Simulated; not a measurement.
# λ, α²F and ρ(T) of BaZnB in the AlB2 type

How good a conductor is BaZnB in the AlB2 type when only phonons scatter, and how much computing does the answer need?

Main program and level: unnamed code; DFT PBE, scalar-relativistic, plane waves, PAW; PAW set soft_1.

The structure was built from a prototype and need not be the compound's stable phase.

### Step 1. Starting point

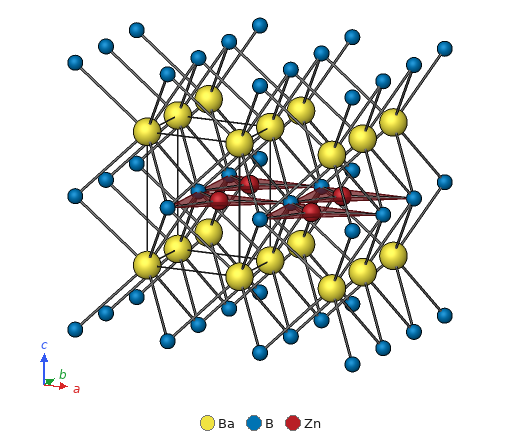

The cell as given, slightly off an axis (barium yellow, boron blue, zinc red). 2×2×1 cells are drawn. Some periodic images of atoms are drawn too.

### Step 2. Relaxing cell and atoms

The structure is brought to rest under this functional.

File input.yaml:

```yaml
crystal:
  lattice:
    - [4.5451, 0.0, 0.0]
    - [-2.27255, 3.93617, 0.0]
    - [0.0, 0.0, 4.77236]
  atoms:
    - { symbol: Ba, position: [0.0, 0.0, 0.0] }
    - { symbol: B, position: [0.33333333, 0.66666667, 0.5] }
    - { symbol: Zn, position: [0.66666667, 0.33333333, 0.5] }
kpoints:
  mp_grid: { grid: [9, 9, 6] }
hamiltonian:
  xc: pbe
  pseudopotentials: { kind: paw, paw: { folder: soft_1 } }
scf:
  occupations: { method: gaussian, width: 0.1 }
output:
  forces: true
  stress: true
  eigenvalues: true
relax:
  adjacent_minimum: "off"
  f_tol: 0.005
  max_steps: 80
  cell: { stress_tol: 0.05 }
```

Run with:

```console
$ dft run input.yaml --threads 4 --pin off --max-ram 12288MiB --backend cpu --events-out ev --progress --plain --runs-dir out
```

Numbers of over 12 decimals in the logs are rounded to 6 here.

The program printed:

```text
Engine: dft, aarch64-unknown-linux-gnu
Pseudopotentials: kind: paw
Pseudopotential: Ba, paw, valence charge 10, recommended cutoff 420 eV (normal), soft_1/Ba.paw
Pseudopotential: B, paw, valence charge 3, recommended cutoff 420 eV (normal), soft_1/B.paw
Pseudopotential: Zn, paw, valence charge 12, recommended cutoff 420 eV (normal), soft_1/Zn.paw
Functional definition: PBE
  parameter kappa = 0.804
  parameter beta = 0.066725
  exchange = pbe_x(kappa = kappa, mu = beta*pi^2/3)
  correlation = pbe_c(beta = beta)
Crystal: 3 atoms, lattice volume = 85.379 Å³
Basis set: ecut = 420 eV, 1665 PW (Γ), exchange–correlation on 64×64×64 points (8 copies of the dense FFT grid, shifted against one another)
Bands: 17, of which v1, the nominal top of the filled ones, is band 13 counted from 1 (12 counted from 0)
Symmetry: 12 space group operations
Space group: P-6m2 (ITA 187), of the structure as read, at distance tolerance 4.4e-5 Å
k-points: 48 of 486 (time reversal used)
Non-local potential: Ba, projectors of the file, l = 0: 3, l = 1: 2, l = 2: 2, l = 3: 2
Non-local potential: B, projectors of the file, l = 0: 2, l = 1: 2, l = 2: 1
Non-local potential: Zn, projectors of the file, l = 0: 2, l = 1: 2, l = 2: 3, l = 3: 1
PAW form: soft (Blöchl's): semilocal exchange-correlation on the pseudo side does not see the compensation charge
PAW one-centre angular grid: Ba, 194 points (default); XC on 64 Gauss nodes
PAW one-centre angular grid: B, 110 points (default); XC on 64 Gauss nodes
PAW one-centre angular grid: Zn, 590 points (default); XC on 64 Gauss nodes
Initial density: superposition of atomic densities (chi_scale 0.1, normalization cell, long waves kept (reshape's long-wave potential 0.00 eV rms))
Initial wavefunctions: pseudopotential atomic-orbital guess
Functional: x = pbe(κ = 0.804, μ = 0.219515), c = pbe(β = 0.066725)
SCF iter   1: F=—  HF=-9424.281380 eV  |F-HF|=—  |Δ(HF+E_count)|=         —  Δρ=8.46e-2  dr2=6.22e0  ethr=3.10e-3  ⟨swp⟩=8.2  Hψ=5560  notcnv=0
preconditioner: auto → Kerker (q_TF=auto, 2.223 Å⁻¹)  [metal: Δε(μ)=0.022 eV  Ē_g=8.114 eV  σ=0.100 eV  W_gap=0.12  n_scr=20 (ndim 8)  ℏωp=19.3 eV  f_vac=0.000  D(μ)=4.09/eV (n_scr^D=28)]
SCF iter   2: F=—  HF=-9423.296516 eV  |F-HF|=—  |Δ(HF+E_count)|=   9.85e-1  Δρ=3.99e-2  dr2=7.04e-1  ethr=3.10e-3  ⟨swp⟩=3.2  Hψ=2430  notcnv=0  defer=4
SCF iter   3: F=—  HF=-9422.959226 eV  |F-HF|=—  |Δ(HF+E_count)|=   3.37e-1  Δρ=1.27e-2  dr2=3.45e-1  ethr=2.82e-3  ⟨swp⟩=2.0  Hψ=1814  notcnv=0  defer=3
SCF iter   4: F=—  HF=-9422.883156 eV  |F-HF|=—  |Δ(HF+E_count)|=   7.61e-2  Δρ=6.48e-3  dr2=5.07e-2  ethr=1.38e-3  ⟨swp⟩=3.9  Hψ=1908  notcnv=0  defer=3
SCF iter   5: F=—  HF=-9422.878675 eV  |F-HF|=—  |Δ(HF+E_count)|=   4.48e-3  Δρ=2.49e-3  dr2=4.38e-3  ethr=2.03e-4  ⟨swp⟩=2.2  Hψ=1452  notcnv=0  defer=3
SCF iter   6: F=—  HF=-9422.878042 eV  |F-HF|=—  |Δ(HF+E_count)|=   6.33e-4  Δρ=4.45e-4  dr2=3.25e-4  ethr=1.75e-5  ⟨swp⟩=2.6  Hψ=1740  notcnv=0  defer=1
SCF iter   7: F=—  HF=-9422.878139 eV  |F-HF|=—  |Δ(HF+E_count)|=   9.72e-5  Δρ=5.03e-4  dr2=1.57e-4  ethr=1.30e-6  ⟨swp⟩=2.3  Hψ=1348  notcnv=0  defer=1
SCF iter   8: F=—  HF=-9422.878105 eV  |F-HF|=—  |Δ(HF+E_count)|=   3.43e-5  Δρ=4.61e-5  dr2=2.53e-6  ethr=6.27e-7  ⟨swp⟩=2.0  Hψ=1154  notcnv=0  defer=1
SCF iter   9: F=—  HF=-9422.878115 eV  |F-HF|=—  |Δ(HF+E_count)|=   1.04e-5  Δρ=3.73e-5  dr2=1.00e-6  ethr=1.01e-8  ⟨swp⟩=2.0  Hψ=1291  notcnv=0  defer=1
SCF iter  10: F=-9422.878115 eV  HF=-9422.878115 eV  |F-HF|=3.77e-8  |Δ(HF+E_count)|=   1.59e-7  Δρ=9.84e-6  dr2=5.71e-8  ethr=4.00e-10  ⟨swp⟩=4.4  Hψ=4284  notcnv=0
SCF 1 converged in 10 iterations: F = -9422.878115 eV  dr2 = 5.71e-8
  greatest PAW one-centre occupation: 0.982 electrons in one spin orbital (limit 2), on the Zn atom at site 2 (counted from 0), in its partial waves of l = 2
relax step   1: F+E_penalty+E_count = -9422.87811495 eV  Δ(F+E_penalty+E_count) = +0.000e0 eV  max|allowed force component| = 2.429e-16 eV/Å  Δτ_max = 0.0000 Å  P = -6.775 GPa  Ω = 85.379 Å³  (10 SCF iters, dr2 threshold 1.00e-7 eV, accepted)
Crystal: 3 atoms, lattice volume = 75.548 Å³
Basis set: ecut = 420 eV, 1497 PW (Γ), exchange–correlation on 64×64×64 points (8 copies of the dense FFT grid, shifted against one another)
Initial density: handed on by an earlier stage of this run
Initial wavefunctions: those handed on with the density
iter 1 solved again at ethr=4.88e-4 eV; its pass at ethr=3.10e-3 eV (dr2=1.22e-1 eV) is discarded
SCF iter   1: F=—  HF=-9423.319948 eV  |F-HF|=—  |Δ(HF+E_count)|=         —  Δρ=1.17e-2  dr2=1.22e-1  ethr=4.88e-4  ⟨swp⟩=1.0  Hψ=6359  notcnv=0
preconditioner: auto → Kerker (q_TF=auto, 2.269 Å⁻¹)  [metal: Δε(μ)=0.015 eV  Ē_g=9.636 eV  σ=0.100 eV  W_gap=0.08  n_scr=20 (ndim 8)  ℏωp=20.5 eV  f_vac=0.000  D(μ)=4.58/eV (n_scr^D=52)]
SCF iter   2: F=—  HF=-9423.294595 eV  |F-HF|=—  |Δ(HF+E_count)|=   2.54e-2  Δρ=4.28e-3  dr2=1.23e-2  ethr=4.88e-4  ⟨swp⟩=2.0  Hψ=1435  notcnv=0
SCF iter   3: F=—  HF=-9423.289677 eV  |F-HF|=—  |Δ(HF+E_count)|=   4.92e-3  Δρ=2.08e-3  dr2=7.47e-3  ethr=4.90e-5  ⟨swp⟩=2.0  Hψ=1485  notcnv=0
SCF iter   4: F=—  HF=-9423.288380 eV  |F-HF|=—  |Δ(HF+E_count)|=   1.30e-3  Δρ=1.14e-3  dr2=8.43e-4  ethr=2.99e-5  ⟨swp⟩=2.0  Hψ=1122  notcnv=0  defer=1
SCF iter   5: F=—  HF=-9423.288592 eV  |F-HF|=—  |Δ(HF+E_count)|=   2.11e-4  Δρ=3.52e-4  dr2=7.11e-5  ethr=3.37e-6  ⟨swp⟩=2.0  Hψ=1214  notcnv=0  defer=3
SCF iter   6: F=—  HF=-9423.288591 eV  |F-HF|=—  |Δ(HF+E_count)|=   6.65e-7  Δρ=9.35e-5  dr2=6.83e-6  ethr=2.85e-7  ⟨swp⟩=2.2  Hψ=1304  notcnv=0  defer=3
SCF iter   7: F=—  HF=-9423.288595 eV  |F-HF|=—  |Δ(HF+E_count)|=   3.67e-6  Δρ=1.89e-5  dr2=4.65e-7  ethr=2.73e-8  ⟨swp⟩=2.2  Hψ=1355  notcnv=0  defer=3
SCF iter   8: F=-9423.288595 eV  HF=-9423.288595 eV  |F-HF|=1.34e-8  |Δ(HF+E_count)|=   1.83e-7  Δρ=7.38e-6  dr2=6.29e-8  ethr=1.20e-9  ⟨swp⟩=6.1  Hψ=4088  notcnv=0
SCF 2 converged in 8 iterations: F = -9423.288595 eV  dr2 = 6.29e-8
  greatest PAW one-centre occupation: 0.981 electrons in one spin orbital (limit 2), on the Zn atom at site 2 (counted from 0), in its partial waves of l = 2
relax step   2: F+E_penalty+E_count = -9423.28859483 eV  Δ(F+E_penalty+E_count) = -4.105e-1 eV  max|allowed force component| = 1.249e-16 eV/Å  Δτ_max = 0.0000 Å  P = -4.801 GPa  Ω = 75.548 Å³  energy of the carried Pulay correction = +2.726e-3 eV  (8 SCF iters, dr2 threshold 3.00e-7 eV, accepted)
Crystal: 3 atoms, lattice volume = 68.264 Å³
Basis set: ecut = 420 eV, 1323 PW (Γ), exchange–correlation on 64×64×64 points (8 copies of the dense FFT grid, shifted against one another)
iter 1 solved again at ethr=4.91e-4 eV; its pass at ethr=3.10e-3 eV (dr2=1.23e-1 eV) is discarded
SCF iter   1: F=—  HF=-9423.579710 eV  |F-HF|=—  |Δ(HF+E_count)|=         —  Δρ=1.29e-2  dr2=1.23e-1  ethr=4.91e-4  ⟨swp⟩=1.0  Hψ=6555  notcnv=0
preconditioner: auto → Kerker (q_TF=auto, 2.308 Å⁻¹)  [metal: Δε(μ)=0.055 eV  Ē_g=9.879 eV  σ=0.100 eV  W_gap=0.30  n_scr=20 (ndim 8)  ℏωp=21.6 eV  f_vac=0.000  D(μ)=3.43/eV (n_scr^D=22)]
SCF iter   2: F=—  HF=-9423.554260 eV  |F-HF|=—  |Δ(HF+E_count)|=   2.54e-2  Δρ=4.54e-3  dr2=1.16e-2  ethr=4.91e-4  ⟨swp⟩=2.0  Hψ=1435  notcnv=0
SCF iter   3: F=—  HF=-9423.549118 eV  |F-HF|=—  |Δ(HF+E_count)|=   5.14e-3  Δρ=2.28e-3  dr2=7.24e-3  ethr=4.64e-5  ⟨swp⟩=2.0  Hψ=1562  notcnv=0
SCF iter   4: F=—  HF=-9423.547789 eV  |F-HF|=—  |Δ(HF+E_count)|=   1.33e-3  Δρ=1.12e-3  dr2=7.26e-4  ethr=2.90e-5  ⟨swp⟩=2.0  Hψ=1116  notcnv=0  defer=1
SCF iter   5: F=—  HF=-9423.548031 eV  |F-HF|=—  |Δ(HF+E_count)|=   2.42e-4  Δρ=3.96e-4  dr2=7.11e-5  ethr=2.90e-6  ⟨swp⟩=2.0  Hψ=1205  notcnv=0  defer=1
SCF iter   6: F=—  HF=-9423.548026 eV  |F-HF|=—  |Δ(HF+E_count)|=   5.22e-6  Δρ=7.68e-5  dr2=4.66e-6  ethr=2.84e-7  ⟨swp⟩=2.2  Hψ=1216  notcnv=0  defer=1
SCF iter   7: F=—  HF=-9423.548028 eV  |F-HF|=—  |Δ(HF+E_count)|=   2.24e-6  Δρ=1.94e-5  dr2=3.74e-7  ethr=1.86e-8  ⟨swp⟩=2.5  Hψ=1320  notcnv=0  defer=1
SCF iter   8: F=-9423.548028 eV  HF=-9423.548028 eV  |F-HF|=3.85e-9  |Δ(HF+E_count)|=   1.60e-7  Δρ=5.93e-6  dr2=3.02e-8  ethr=1.20e-9  ⟨swp⟩=6.7  Hψ=4317  notcnv=0
SCF 3 converged in 8 iterations: F = -9423.548028 eV  dr2 = 3.02e-8
relax step   3: F+E_penalty+E_count = -9423.54802792 eV  Δ(F+E_penalty+E_count) = -2.594e-1 eV  max|allowed force component| = 1.218e-16 eV/Å  Δτ_max = 0.0000 Å  P = -1.948 GPa  Ω = 68.264 Å³  energy of the carried Pulay correction = +5.004e-3 eV  (8 SCF iters, dr2 threshold 3.00e-7 eV, accepted)
[...]
relax step   4: F+E_penalty+E_count = -9423.66376803 eV  Δ(F+E_penalty+E_count) = -1.157e-1 eV  max|allowed force component| = 3.192e-16 eV/Å  Δτ_max = 0.0000 Å  P = +1.108 GPa  Ω = 63.597 Å³  energy of the carried Pulay correction = +6.645e-3 eV  (8 SCF iters, dr2 threshold 3.00e-7 eV, accepted)
[...]
relax step   5: F+E_penalty+E_count = -9423.66826956 eV  Δ(F+E_penalty+E_count) = -4.502e-3 eV  max|allowed force component| = 1.897e-16 eV/Å  Δτ_max = 0.0000 Å  P = +0.144 GPa  Ω = 64.761 Å³  energy of the carried Pulay correction = +6.260e-3 eV  (6 SCF iters, dr2 threshold 3.00e-7 eV, accepted)
[...]
relax step   6: F+E_penalty+E_count = -9423.66845266 eV  Δ(F+E_penalty+E_count) = -1.831e-4 eV  max|allowed force component| = 5.459e-16 eV/Å  Δτ_max = 0.0000 Å  P = +0.004 GPa  Ω = 64.938 Å³  energy of the carried Pulay correction = +6.206e-3 eV  (5 SCF iters, dr2 threshold 3.00e-7 eV, accepted)
Basis set: ecut = 420 eV, 1277 PW (Γ), exchange–correlation on 54×54×72 points (8 copies of the dense FFT grid, shifted against one another)
Initial wavefunctions: pseudopotential atomic-orbital guess (no wavefunctions were taken with the density)
iter 1 solved again at ethr=6.68e-7 eV; its pass at ethr=3.10e-3 eV (dr2=1.67e-4 eV) is discarded
SCF iter   1: F=—  HF=-9423.665093 eV  |F-HF|=—  |Δ(HF+E_count)|=         —  Δρ=4.12e-4  dr2=3.00e-5  ethr=6.68e-7  ⟨swp⟩=3.0  Hψ=7599  notcnv=0
preconditioner: auto → Kerker (q_TF=auto, 2.327 Å⁻¹)  [metal: Δε(μ)=0.060 eV  Ē_g=10.178 eV  σ=0.100 eV  W_gap=0.32  n_scr=20 (ndim 8)  ℏωp=22.1 eV  f_vac=0.000  D(μ)=2.25/eV (n_scr^D=20)]
SCF iter   2: F=—  HF=-9423.665253 eV  |F-HF|=—  |Δ(HF+E_count)|=   1.60e-4  Δρ=5.23e-4  dr2=8.14e-5  ethr=1.20e-7  ⟨swp⟩=2.0  Hψ=1187  notcnv=0
SCF iter   3: F=—  HF=-9423.665279 eV  |F-HF|=—  |Δ(HF+E_count)|=   2.64e-5  Δρ=6.12e-5  dr2=3.78e-7  ethr=1.20e-7  ⟨swp⟩=2.0  Hψ=1150  notcnv=0
SCF iter   4: F=—  HF=-9423.665277 eV  |F-HF|=—  |Δ(HF+E_count)|=   1.99e-6  Δρ=3.25e-5  dr2=1.66e-7  ethr=1.51e-9  ⟨swp⟩=2.6  Hψ=1488  notcnv=0
SCF iter   5: F=—  HF=-9423.665278 eV  |F-HF|=—  |Δ(HF+E_count)|=   7.11e-7  Δρ=5.46e-6  dr2=1.01e-8  ethr=6.63e-10  ⟨swp⟩=2.0  Hψ=1188  notcnv=0
SCF iter   6: F=—  HF=-9423.665278 eV  |F-HF|=—  |Δ(HF+E_count)|=   1.29e-8  Δρ=6.89e-7  dr2=4.48e-10  ethr=4.05e-11  ⟨swp⟩=2.0  Hψ=1202  notcnv=0
SCF iter   7: F=—  HF=-9423.665278 eV  |F-HF|=—  |Δ(HF+E_count)|=  1.35e-10  Δρ=2.36e-7  dr2=9.68e-11  ethr=1.79e-12  ⟨swp⟩=2.8  Hψ=1381  notcnv=0
SCF iter   8: F=-9423.665278 eV  HF=-9423.665278 eV  |F-HF|=3.64e-12  |Δ(HF+E_count)|=  9.09e-12  Δρ=1.26e-7  dr2=1.12e-11  ethr=1.00e-12  ⟨swp⟩=5.9  Hψ=3588  notcnv=0
SCF 7 converged in 8 iterations: F = -9423.665278 eV  dr2 = 1.12e-11
relax step   7: F+E_penalty+E_count = -9423.66527767 eV  Δ(F+E_penalty+E_count) = +3.175e-3 eV  max|allowed force component| = 4.225e-16 eV/Å  Δτ_max = 0.0000 Å  P = -0.026 GPa  Ω = 64.938 Å³  stress off target by 3.93e-2 GPa  SCF on the basis re-selected at this cell (its energy is not comparable with the rows above)  (8 SCF iters)
basis re-selected at this cell: Δ(F+E_penalty+E_count) = +3.175e-3 eV, ΔP = -0.030 GPa vs the last step (what re-selecting the basis moved, of the pressure what is left beyond the Pulay correction that the steps carried, after the strain that the cell walked since its last selection, with what the two solves' SCF thresholds leave and, on support functions, any second-order correction that the steps lacked; it is no measure of the basis error at this ecutwfc). The dense FFT grid was sized anew with the basis: this SCF ran on 27×27×36 points, the steps before it on 32×32×32, so part of this shift can come from that change (see relax.cell in the input reference). [rest of the remark cut]
SCF converged after 8 iterations
Free energy (F): -9423.665278 eV
Harris-Foulkes:  -9423.665278 eV  (|F-HF|=3.64e-12)
Internal energy: -9423.654010 eV  (E = F + TS)
E sigma→0 (E₀):  -9423.659644 eV
Entropy (-TS):   -0.011267 eV (-3.756 meV/atom)
Fermi energy:    9.109477 eV
--- Per-component energies (eV) ---
  E_band       = 6.418638
  E_kinetic    = 350.009539
  E_local      = -2421.961173  (includes V_loc(G=0)·N_el)
  E_nonlocal   = 917.427143
  E_hartree    = 917.687555
  E_xc         = -307.688150
  E_vxc        = -215.568414  (∫ρ·V_xc dr)
  E_paw        = -7167.708226  (= ΣΔE_a)
  E_vpaw       = -458.863458  (= ΣTr[D̂ρ^β])
  E_aug_tail   = -0.000260  (compensation charges beyond the density's cutoff)
  E_ewald      = -1711.420438
  E_smearing   = -0.011267  (= −TS)
  E_closure    = -0.000000  (closes the sum)
  Σ components = -9423.665278   (vs F -9423.665278, Δ=0.00e0)
--- Forces (eV/Å), atoms counted from 1 ---
  atom   1  Ba     0.00000000    -0.00000000     0.00000000
  atom   2  B     -0.00000000     0.00000000    -0.00000000
  atom   3  Zn     0.00000000    -0.00000000     0.00000000
  max |Σ_I F_I| component: 1.34e-16 eV/Å
--- Stress (GPa, compression-positive) ---
       -0.039343       0.000000       0.000000
        0.000000      -0.039343       0.000000
        0.000000       0.000000      -0.000579
  P = ⅓ Tr σ = -0.0264 GPa (-0.264 kbar)
--- Band table (eV; the first three rows and the last of 48) ---
  k-point 0: bands = [... 9 lower, 2.3848, 9.0216, 9.2353, 10.0360, 10.0360, 12.3114, 13.2485, 13.2485]
  k-point 1: bands = [... 9 lower, 2.4627, 7.9949, 10.1055, 10.1508, 10.1508, 12.4704, 12.8856, 12.8856]
  k-point 2: bands = [... 9 lower, 2.7338, 6.9291, 10.4434, 10.4434, 10.8837, 12.3142, 12.3142, 12.9088]
  k-point 47: bands = [... 9 lower, 4.1223, 4.7257, 7.8963, 9.3845, 10.1835, 14.0828, 14.2375, 14.3123]
--- Relaxed structure (6 steps of the walk, 6 accepted, 1 SCFs on fresh bases) ---
  F+E_penalty+E_count = -9423.66527767 eV   max|allowed force component| = 4.225e-16 eV/Å   (the final SCF, on the basis selected at the relaxed cell)
  cell:  # Å, volume = 64.9376 Å³
    - [3.901781, 0, 0]
    - [-1.950891, 3.379042, -7.973623578859472e-18]
    - [0, -9.667517473080134e-18, 4.925381]
  atoms:
    - { symbol: Ba, position: [0, 0, 0] }
    - { symbol: B, position: [0.333333, 0.666667, 0.500000] }
    - { symbol: Zn, position: [0.666667, 0.333333, 0.500000] }
```

Elapsed: 21 s, on 4 threads of Arm Neoverse V1, shared host; peak memory 0.48 GiB.

Relaxation path:

| step | energy less that of the first step (eV) | largest force component (eV/Å) | pressure (GPa) | volume (Å³) |
| --- | --- | --- | --- | --- |
| 1 | 0.0000 | 0.0000 | -6.78 | 85.38 |
| 2 | -0.4105 | 0.0000 | -4.80 | 75.55 |
| 3 | -0.6699 | 0.0000 | -1.95 | 68.26 |
| 4 | -0.7857 | 0.0000 | 1.11 | 63.60 |
| 5 | -0.7902 | 0.0000 | 0.14 | 64.76 |
| 6 | -0.7903 | 0.0000 | 0.00 | 64.94 |
| 7* | -0.7872 | 0.0000 | -0.03 | 64.94 |

Relaxation steps marked * repeat the geometry before them on a plane-wave basis chosen anew for their cell, so energy and pressure can jump there.

The run keeps the 12 symmetry operations that it works with, so distortions that break them were not tested.

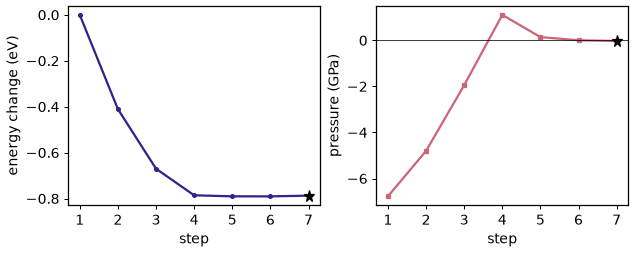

Energy and pressure along the relaxation. Stars mark steps on a basis chosen anew.

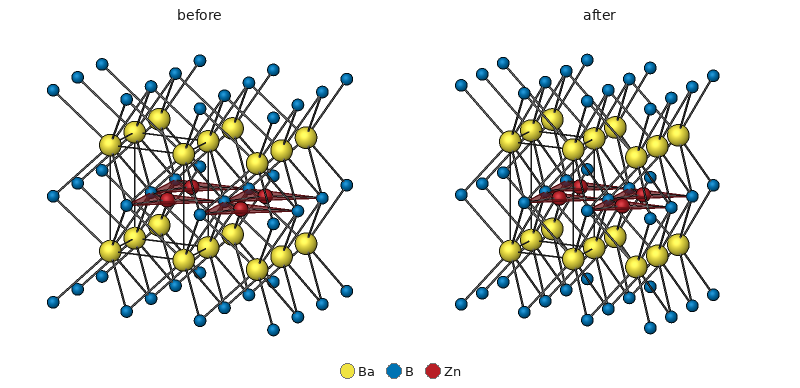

Before and after, at one scale.

| cell as run | before | after | change |
| --- | --- | --- | --- |
| a (Å) | 4.545 | 3.902 | -14.2 % |
| b (Å) | 4.545 | 3.902 | -14.2 % |
| c (Å) | 4.772 | 4.925 | +3.2 % |
| volume (Å³/atom) | 28.46 | 21.65 | -23.9 % |

The relaxed structure:

```xyz
3
Lattice="3.9018 0.0000 0.0000 -1.9509 3.3790 0.0000 0.0000 0.0000 4.9254" Properties=species:S:1:pos:R:3 pbc="T T T"
Ba    0.0000    0.0000    0.0000
B     0.0000    2.2527    2.4627
Zn    1.9509    1.1263    2.4627
```

Numbers from this step:

* pressure: -0.02642 GPa
* volume per atom: 21.65 Å³/atom
* metallic on mesh: yes
* gap on the k-mesh: 0 eV

The largest force is now zero by symmetry and the largest stress component 0.039 GPa.

### Step 3. Relaxing cell and atoms

The relaxation is repeated from the new cell as a check.

input.yaml, the sections that differ from step 2:

```yaml
crystal:
  lattice:
    - [3.9017811687, 0.0, 0.0]
    - [-1.9508905843, 3.3790416121, 0.0]
    - [0.0, 0.0, 4.9253808701]
  atoms:
    - { symbol: Ba, position: [0.0, 0.0, 0.0] }
    - { symbol: B, position: [0.3333333333, 0.6666666667, 0.5] }
    - { symbol: Zn, position: [0.6666666667, 0.3333333333, 0.5] }
# kpoints, hamiltonian, scf, output, relax: as in step 2
```

The program printed:

```text
[the first part of the log is left out]
  E_vxc        = -215.568412  (∫ρ·V_xc dr)
  E_paw        = -7167.708234  (= ΣΔE_a)
  E_vpaw       = -458.863441  (= ΣTr[D̂ρ^β])
  E_aug_tail   = -0.000260  (compensation charges beyond the density's cutoff)
  E_ewald      = -1711.420438
  E_smearing   = -0.011267  (= −TS)
  E_closure    = -0.000000  (closes the sum)
  Σ components = -9423.665278   (vs F -9423.665278, Δ=0.00e0)
[...]
--- Stress (GPa, compression-positive) ---
       -0.039338       0.000000       0.000000
        0.000000      -0.039338       0.000000
        0.000000       0.000000      -0.000582
  P = ⅓ Tr σ = -0.0264 GPa (-0.264 kbar)
--- Band table (eV; the first three rows and the last of 48) ---
[...]
--- Relaxed structure (1 steps of the walk, 1 accepted, 1 SCFs on fresh bases) ---
[...]
cell:  # Å, volume = 64.9376 Å³
    - [3.901781, -2.8867545958422905e-11, 0.0]
    - [-1.950891, 3.379042, 0.0]
    - [0.0, 0.0, 4.9253808701]
  atoms:
    - { symbol: Ba, position: [0.0, 0.0, 0.0] }
    - { symbol: B, position: [0.333333, 0.666667, 0.500000] }
    - { symbol: Zn, position: [0.666667, 0.333333, 0.500000] }
```

Elapsed: 4.6 s, on 4 threads; peak memory 0.43 GiB; 17 s of CPU time.

Little changed from the start: no atom moved by 0.005 Å and no cell edge by 0.1 %.

The largest force is now zero by symmetry and the largest stress component 0.039 GPa.

(Continued in part 2 of 4.)

[Logs are printed without paths, hosts, clocks, repeated set-up lines and the standing remarks that a program may print on its own settings, such as how far it seeks lower states.]

[Hosts, paths, dates, database ids (printed as entryN), source tags and the programs' standing remarks are cut or masked in the printed files.]
